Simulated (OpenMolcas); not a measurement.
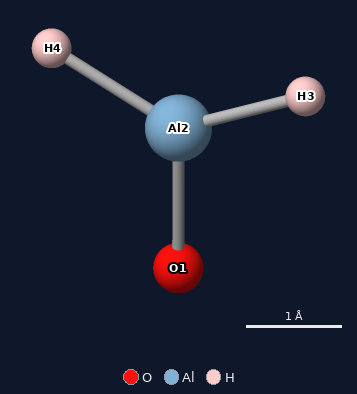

**Figure 1.** The input geometry (ball-and-stick view, seen at a tilt; atoms are numbered from 1 in the order of the input). Sticks mark near contacts. Bond lengths as drawn: Al–H 1.58 Å and Al–O 1.73 Å.

Run report: AlH2O (charge +1), single-point calculation (part 1 of 3)

AlH2O, charge +1, computed with CASPT2/def2-TZVPP (OpenMolcas 26.06).

The geometry is that of the parent species in another charge or spin state. The geometry comes from this level: PBE0-D4/def2-TZVP.

## Input file
```
>>> EXPORT MOLCAS_PRINT=2
&GATEWAY
BasLib
$CurrDir
Coord
geom.xyz
Basis
def2-TZVPP
Group
NoSym
&SEWARD
&RASSCF
FileOrb
$CurrDir/step2.RasOrb
Spin
1
Nactel
10 0 0
Inactive
6
Ras2
10
OrbListing
Few
&CASPT2
IPEA
0
Imaginary
0.1
Frozen
6
```

## File geom.xyz
```
4

O      0.062600    -0.856300     1.401400
Al     0.011300     0.029900    -0.080400
H     -1.149600    -0.360800    -1.076000
H      1.131100     1.126800    -0.265300
```

Run as:
```bash
export MOLCAS_MEM=1860
pymolcas step4.input > step4.log
```

## Log
```
--- Start Module: gateway ---

                                              &GATEWAY

                       available to each process: 1.9 GB of memory, 1 thread

 Basis Set     1 Label: O.DEF2-TZVPP
 Basis set is read from library:.
 basistype.tbl is not found

 Basis Set     2 Label: AL.DEF2-TZVPP
 Basis set is read from library:.
 basistype.tbl is not found

 Basis Set     3 Label: H.DEF2-TZVPP
 Basis set is read from library:.
 basistype.tbl is not found

++    Symmetry information:
      ---------------------

                    Character Table for C1

                             E
                    a        1  x, y, xy, Rz, z, xz, Ry, yz, Rx, I
--

++    Basis set information:
      ----------------------

      Basis set label: O.DEF2-TZVPP.........

      Electronic valence basis set:
      ------------------
      Associated Effective Charge   8.000000 au
      Associated Actual Charge      8.000000 au
      Nuclear Model: Point charge

      Shell  nPrim  nBasis  Cartesian Spherical Contaminant
         s      11       5        X
         p       6       3        X
         d       2       2                 X
         f       1       1                 X

      Basis set label: AL.DEF2-TZVPP.........

      Electronic valence basis set:
      ------------------
      Associated Effective Charge  13.000000 au
      Associated Actual Charge     13.000000 au
      Nuclear Model: Point charge

      Shell  nPrim  nBasis  Cartesian Spherical Contaminant
         s      14       5        X
         p       9       5        X
         d       3       3                 X
         f       1       1                 X

      Basis set label: H.DEF2-TZVPP.........

      Electronic valence basis set:
      ------------------
      Associated Effective Charge   1.000000 au
      Associated Actual Charge      1.000000 au
      Nuclear Model: Point charge

      Shell  nPrim  nBasis  Cartesian Spherical Contaminant
         s       5       3        X
         p       2       2        X
         d       1       1                 X
--

++    Molecular structure info:
      -------------------------

                    ************************************************
                    **** Cartesian Coordinates / bohr, angstrom ****
                    ************************************************

     Center  Label                x              y              z                     x              y              z
        1      O1               0.118297      -1.618172       2.648262              0.062600      -0.856300       1.401400
        2      AL2              0.021354       0.056503      -0.151934              0.011300       0.029900      -0.080400
        3      H3              -2.172429      -0.681813      -2.033345             -1.149600      -0.360800      -1.076000
        4      H4               2.137469       2.129343      -0.501344              1.131100       1.126800      -0.265300

                    ***************************************
                    *    InterNuclear Distances / bohr    *
                    ***************************************

               1 O1            2 AL2           3 H3            4 H4
    1 O1       0.000000
    2 AL2      3.264205        0.000000
    3 H3       5.295436        2.982868        0.000000
    4 H4       5.295371        2.982734        5.368878        0.000000

                    *******************************************
                    *    InterNuclear Distances / angstrom    *
                    *******************************************

               1 O1            2 AL2           3 H3            4 H4
    1 O1       0.000000
    2 AL2      1.727343        0.000000
    3 H3       2.802224        1.578466        0.000000
    4 H4       2.802190        1.578395        2.841088        0.000000

                    **************************************
                    *    Valence Bond Angles / degree    *
                    **************************************
                          Atom centers                 Phi
                      3 H3       2 AL2      4 H4       128.31
--

            Nuclear Potential Energy             43.78513096 au

--- Stop Module: gateway /rc=_RC_ALL_IS_WELL_ ---

--- Start Module: seward ---

                                              &SEWARD

                       available to each process: 1.9 GB of memory, 1 thread

               SEWARD will generate:
                  Multipole Moment integrals up to order  2
                  Kinetic Energy integrals
                  Nuclear Attraction integrals (point charge)
                  One-Electron Hamiltonian integrals
                  Velocity integrals
                  Orbital angular momentum around (  0.0541  -0.5090   0.7936 )
                  Velocity quadrupole around (  0.0541  -0.5090   0.7936 )
                  Two-Electron Repulsion integrals

                   Integrals are discarded if absolute value <: 1.00E-14
                   Integral cutoff threshold is set to       <: 1.00E-16

            Nuclear Potential Energy             43.78513096 au

      Basis set specifications :
      Symmetry species         a
      Basis functions          101

--- Stop Module: seward /rc=_RC_ALL_IS_WELL_ ---
--- Module seward spent 4 seconds ---

--- Start Module: rasscf ---

                                              &RASSCF

                       available to each process: 1.9 GB of memory, 1 thread

      Header of the ONEINT file:
      --------------------------

      OrdInt status: non-squared

      Cartesian coordinates in angstrom:
      -----------------------------------------------------
      No.  Label        X            Y            Z
      -----------------------------------------------------
       1   O1         0.06260000  -0.85630000   1.40140000
       2   AL2        0.01130000   0.02990000  -0.08040000
       3   H3        -1.14960000  -0.36080000  -1.07600000
       4   H4         1.13110000   1.12680000  -0.26530000
      -----------------------------------------------------
      Nuclear repulsion energy =   43.78513096

++    Wave function specifications:
      -----------------------------

      Number of closed shell electrons          12
      Number of electrons in active shells      10
      Max number of holes in RAS1 space          0
      Max nr of electrons in RAS3 space          0
      Number of inactive orbitals                6
      Number of active orbitals                 10
      Number of secondary orbitals              85
      Spin quantum number                      0.0
      State symmetry                             1
--

++    Orbital specifications:
      -----------------------

      Symmetry species                           1
                                                 a
      Frozen orbitals                            0
      Inactive orbitals                          6
      Active orbitals                           10
      RAS1 orbitals                              0
      RAS2 orbitals                             10
      RAS3 orbitals                              0
      Secondary orbitals                        85
      Deleted orbitals                           0
      Number of basis functions                101
--

++    CI expansion specifications:
      ----------------------------

      Number of CSFs                         19404
      Number of spin combinations            31878
      Number of determinants                 63504
      Number of root(s) required                 1
      Root chosen for geometry opt.              1
      CI root used                               1

      highest root included in the CI            1
      max. size of the explicit Hamiltonian    200
--

++    Optimization specifications:
      ----------------------------

      RASSCF algorithm: Conventional
      Maximum number of macro iterations       200
      Maximum number of SX iterations          100
      Threshold for RASSCF energy            1.000E-08
      Threshold for max MO rotation          1.000E-01
      Threshold for max BLB element          1.000E-04
      Level shift parameter                  5.000E-01
      Make Quasi-Newton update
--

      The MO-coefficients are taken from the file:
      step2.RasOrb
      Title: RASSCF average (pseudo-natural) orbitals

      Total molecular charge    1.00

      ************************************************************************************************************************
      *                                            Wave function control section                                             *
      ************************************************************************************************************************

                                         RASSCF iterations: Energy and convergence statistics
                                         ----------------------------------------------------

          iter iter root      energy       change     param      element    value   shift minimum  type update hh:mm:ss
 Nr of preliminary CI iterations:   5
        1   1    5    1  -317.66068844    0.00E+00   7.21E-04   10  67 1 -1.46E-04*  0.06   0.00    SX    NO    0:00:01
        2   1    5    1  -317.66068868   -2.40E-07* -1.40E-04   10  26 1  3.02E-05   0.06   0.00    SX    NO    0:00:00
        3   2    5    1  -317.66069965   -1.10E-05*  4.08E-04    9  59 1 -1.36E-04*  0.06   0.00    SX    NO    0:00:00
        4   6    5    1  -317.66070456   -4.91E-06*  3.49E-04    2  10 1 -9.25E-05   0.06   0.00    SX    NO    0:00:00
        5   3    5    1  -317.66070465   -8.49E-08* -2.03E-04   10  26 1 -2.62E-05   0.06   1.33    QN   YES    0:00:00
        6   3    4    1  -317.66070467   -1.83E-08* -3.32E-04    2  10 1  1.07E-05   0.06   1.47    QN   YES    0:00:00
        7   4    5    1  -317.66070468   -1.44E-08* -3.87E-03    7  60 1  1.61E-05   0.06   2.50    QN   YES    0:00:00
        8   7    6    1  -317.66070491   -2.33E-07* -5.68E-03   10  26 1  1.31E-04*  0.06   2.50    LS   YES    0:00:00
        9   8    6    1  -317.66070548   -5.68E-07* -8.25E-03   10  26 1  3.08E-04*  0.06   2.50    LS   YES    0:00:00
       10   8    6    1  -317.66070674   -1.26E-06* -1.37E-02   10  26 1  5.67E-04*  0.06   2.50    QN   YES    0:00:00
       11   9    6    1  -317.66070455    2.19E-06* -1.36E-02   10  26 1  2.03E-04*  0.06  -0.50    LS   YES    0:00:00
       12   8    6    1  -317.66070672   -2.17E-06* -1.89E-02   10  26 1  5.65E-04*  0.06   2.50    LS   YES    0:00:00
       13   9    6    1  -317.66071477   -8.05E-06* -3.46E-02   10  26 1  1.08E-03*  0.05   2.50    QN   YES    0:00:00
       14   9    5    1  -317.66070467    1.01E-05* -3.19E-02    2  60 1 -1.59E-04*  0.06   2.50    LS   YES    0:00:00
       15   8    6    1  -317.66071194   -7.26E-06* -4.05E-02    2  12 1 -8.53E-04*  0.06   2.50    LS   YES    0:00:00
       16   9    7    1  -317.66074608   -3.41E-05* -5.51E-02    2  12 1 -2.36E-03*  0.06   2.50    QN   YES    0:00:00
       17   8    6    1  -317.66070624    3.98E-05* -4.75E-02   10  26 1 -3.76E-04*  0.06  -0.50    LS   YES    0:00:00
       18   8    7    1  -317.66073747   -3.12E-05* -5.61E-02    2  12 1 -2.03E-03*  0.06   2.50    LS   YES    0:00:00
       19   8    8    1  -317.66081999   -8.25E-05* -7.90E-02    2  12 1 -4.39E-03*  0.06   2.50    QN   YES    0:00:00
       20   8    7    1  -317.66070861    1.11E-04* -6.33E-02    7  62 1  1.39E-03*  0.06  -0.50    LS   YES    0:00:00
       21   8    7    1  -317.66078855   -7.99E-05* -7.00E-02    2  12 1 -3.66E-03*  0.06   2.50    LS   YES    0:00:00
       22   8    8    1  -317.66095064   -1.62E-04*  8.06E-02    2  12 1 -6.63E-03*  0.06   2.50    QN   YES    0:00:00
       23   8    7    1  -317.66066304    2.88E-04*  6.47E-02    7  62 1  4.43E-03*  0.06  -0.50    LS   YES    0:00:00
       24   7    8    1  -317.66088049   -2.17E-04*  7.17E-02    2  12 1 -5.78E-03*  0.06   2.50    LS   YES    0:00:00
       25   7    8    1  -317.66123597   -3.55E-04* -1.56E-01*   2  12 1 -8.73E-03*  0.06   2.50    QN   YES    0:00:00
       26   8    7    1  -317.66074388    4.92E-04* -1.02E-01*  10  26 1 -1.85E-03*  0.06  -0.50    LS   YES    0:00:00
       27   7    8    1  -317.66102492   -2.81E-04* -9.76E-02    2  12 1 -6.55E-03*  0.06   2.50    LS   YES    0:00:00
       28   7    9    1  -317.66139810   -3.73E-04* -2.59E-01*   2  12 1 -9.78E-03*  0.07   2.30    QN   YES    0:00:00
       29   7   12    1  -317.66115537    2.43E-04*  2.94E-02    7  62 1  1.22E-02*  0.07   0.47    SX   YES    0:00:00
       30   6   11    1  -317.66294898   -1.79E-03*  3.54E-02    2  16 1 -7.64E-03*  0.07   2.50    LS   YES    0:00:00
       31   4   11    1  -317.66400296   -1.05E-03* -8.41E-02   10  67 1  3.82E-03*  0.07   1.32    QN   YES    0:00:00
       32   5   11    1  -317.66469130   -6.88E-04* -8.62E-02    2  18 1  3.61E-03*  0.07   2.50    LS   YES    0:00:00
       33   5   11    1  -317.66506692   -3.76E-04* -5.73E-02    2  16 1  7.00E-03*  0.06   1.53    QN   YES    0:00:00
       34   5   11    1  -317.66534677   -2.80E-04* -4.12E-02    2  16 1  3.69E-03*  0.06   1.85    LS   YES    0:00:00
       35   5   11    1  -317.66541855   -7.18E-05*  2.72E-02    7  60 1  2.57E-03*  0.06   1.17    QN   YES    0:00:00
       36   6   11    1  -317.66548424   -6.57E-05*  2.49E-02    7  60 1  1.69E-03*  0.06   2.01    LS   YES    0:00:00
       37   5   11    1  -317.66550582   -2.16E-05*  9.44E-03    2  16 1 -1.96E-03*  0.06   1.11    QN   YES    0:00:00
       38   6   11    1  -317.66552693   -2.11E-05*  1.95E-02    2  16 1 -1.11E-03*  0.06   1.66    QN   YES    0:00:00
       39   6   10    1  -317.66553751   -1.06E-05*  5.70E-03    2  12 1 -4.73E-04*  0.06   1.24    QN   YES    0:00:00
       40   6   10    1  -317.66553994   -2.42E-06*  4.17E-03    2  12 1 -2.59E-04*  0.06   1.46    QN   YES    0:00:00
       41   6    9    1  -317.66554070   -7.58E-07*  2.89E-04    2  16 1  5.97E-05   0.06   1.18    QN   YES    0:00:00
       42   4    8    1  -317.66554078   -8.21E-08* -3.03E-04    5  63 1 -3.48E-05   0.06   1.31    QN   YES    0:00:00
       43   4    7    1  -317.66554080   -1.87E-08* -3.18E-04    2  12 1  1.40E-05   0.06   1.20    QN   YES    0:00:00
       44   3    7    1  -317.66554080   -4.71E-09   1.17E-04   10  62 1  7.37E-06   0.06   1.48    QN   YES    0:00:00
      Convergence after 44 iterations
       45   3    7    1  -317.66554080   -2.17E-09   1.17E-04   10  62 1  4.29E-06   0.06   1.48    QN   YES    0:00:00

      ************************************************************************************************************************
                                                      Wave function printout:
                       occupation of active orbitals, and spin coupling of open shells (u,d: Spin up or down)
      ************************************************************************************************************************

      Note: transformation to natural orbitals
      has been made, which may change the order of the CSFs.

      printout of CI-coefficients larger than  0.05 for root  1
      energy=    -317.665541
      conf/sym  1111111111     Coeff  Weight
             1  2222200000  -0.81935 0.67134
            27  2222020000   0.49342 0.24346
            48  222udu00d0   0.17759 0.03154
           102  2220220000   0.05765 0.00332
           111  2220200020   0.06582 0.00433
           164  2202202000   0.05865 0.00344
           255  222uud00d0  -0.07455 0.00556
          1966  2220020020  -0.05100 0.00260

      Natural orbitals and occupation numbers for root  1
      sym 1:   1.989114   1.976819   1.972562   1.933167   1.444112   0.565898   0.026154   0.022007   0.059877   0.010290

      ************************************************************************************************************************
      *                                                    Final results                                                     *
      ************************************************************************************************************************

++    Final optimization conditions:
      ------------------------------

      Average CI energy                            -317.66554080
      RASSCF energy for state  1                   -317.66554080
      Super-CI energy                                -0.00000000
      RASSCF energy change                            0.00000000
      Max change in MO coefficients              -1.140E-04
      Max non-diagonal density matrix element     1.174E-04
      Maximum BLB matrix element                  4.285E-06
      (orbital pair  10,  62 in symmetry   1)
      Norm of electronic gradient            1.740E-05
--

      Final state energy(ies):
      ------------------------

::    RASSCF root number  1 Total energy:   -317.66554080

++    Molecular orbitals:
      -------------------

      Pseudonatural active orbitals and approximate occupation numbers

      Molecular orbitals for symmetry species 1: a

      Orbital                 1         2         3         4         5         6         7         8         9        10
      Energy           -58.7832  -20.8354   -5.1992   -3.5126   -3.5121   -3.5112   -1.4327   -0.8731   -0.7433   -0.7737
      Occ. No.           2.0000    2.0000    2.0000    2.0000    2.0000    2.0000    1.9891    1.9768    1.9726    1.9332
```

Time and hardware: the OpenMolcas run behind this (4 atoms in its input) took 55 s (wall time) on one thread of AMD EPYC 7R43 (Zen 3). The host was shared, so the time is rough.
